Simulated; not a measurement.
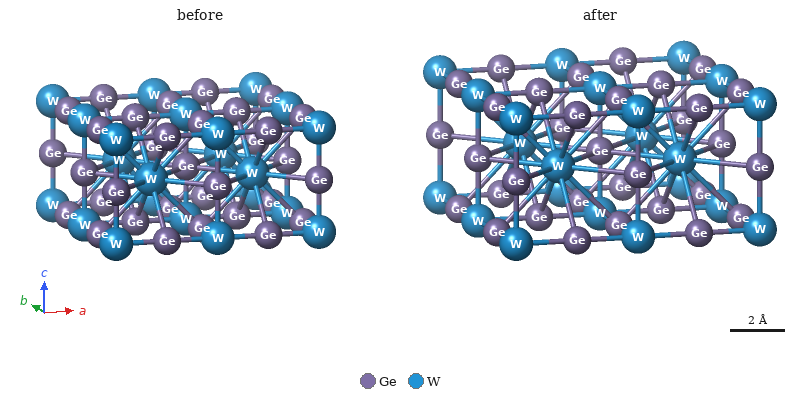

The structure of a crystal of Ge3W2 (a generated structure, set up in Pm-3m) (coarse preliminary run) before (left) and after (right) a relaxation, at one scale.

The picture is a ball-and-stick view of the cell of the calculation, repeated 2 × 2 × 1 with one cell outlined, seen slightly off an axis.

These are results of DFT PBE, scalar-relativistic, plane waves, PAW, not measurements. (plane-wave cutoff 420 eV; k-point mesh 4 × 4 × 4; occupations gaussian; smearing width 0.1 eV; no spin polarisation; cell and atoms relaxed; force threshold 0.04 eV/Å; at most 70 steps)

Question: Summarise the run.

Answer: Over 7 accepted moves (9 points after the start) the energy falls by 2808 meV per atom. All forces vanish by symmetry, so only the cell relaxes. The pressure goes from 154.03 to 0.15 GPa. The SCF was repeated twice at an unchanged geometry on a basis and grid sized afresh for the cell, which shifted the energy by 80.5 meV per atom at most. No atom moves by more than 0.005 Å relative to the cell. The volume changes by +73.4 %, with a = b = c 4.000 → 4.805 Å (+20.1 %). Among the contacts that change: Ge–W 2.828 → 3.398 Å, Ge–W 2.000 → 2.403 Å. The space group stays Pm-3m (No. 221). Cost: 26 s on 1 thread of Intel(R) Xeon(R) Platinum 8488C (Sapphire Rapids) (shared host), peak memory 0.46 GiB.

Limits of the set-up: the k-point mesh may be coarse for a cell with partly filled bands.
